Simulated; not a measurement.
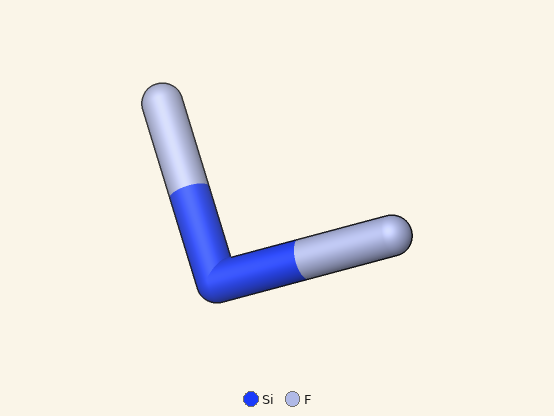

Computed geometry: PBE0-D4/def2-TZVP optimisation. Properties computed with RKS PBE0-D4/def2-TZVPP.

Predict the main results.

The species is SiF2.
- HOMO energy (Kohn–Sham orbital): −8.30 eV
- LUMO energy (Kohn–Sham orbital): −2.13 eV
- HOMO–LUMO gap: 6.18 eV

Run time: the PBE0-D4/def2-TZVPP run behind this (3 atoms in its input) took 0.5 s of wall time on 4 threads of Arm Neoverse V1. The host was shared with other jobs. The program was a development build.
